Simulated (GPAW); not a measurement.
# Electron bands of CdI₂

A single layer of CdI₂ with a hexagonal cell, 3.7 Å from its lowest to its highest nuclei; a = 4.043 Å in the plane. The bands below were calculated in GPAW with the LDA functional (a plane-wave cutoff of 450 eV). Dots are the computed points. Zero is the top of the valence band.

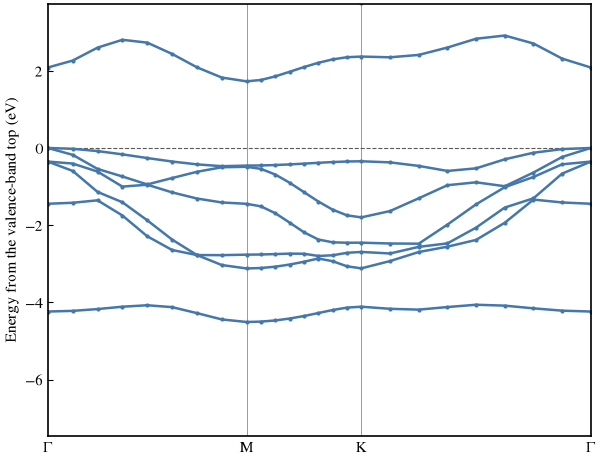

## Exercises

1. Where on the path does the valence band peak?
2. Where is the bottom of the conduction band?
3. Is the gap on this path direct, and how large is it?

## Answers

1. At Γ.
2. At M.
3. Indirect, 1.73 eV; the smallest vertical gap is 2.08 eV.

Gaps from LDA tend to fall short of measured ones, often by a third or more. Spin–orbit coupling is left out.

Wall times in the study that this comes from, which may hold more runs than are used here (GPAW, LDA, CdI2, 3 atoms, cutoff 450 eV), all on 4 MPI ranks of Arm Neoverse V1, shared host:

| run | k-mesh | wall time |
| --- | --- | --- |
| SCF | 9×9×1 | 6.5 s |
| bands | – | 11 s |

Each time is that of one step. Some steps read the files of earlier runs, which need not all be listed here.
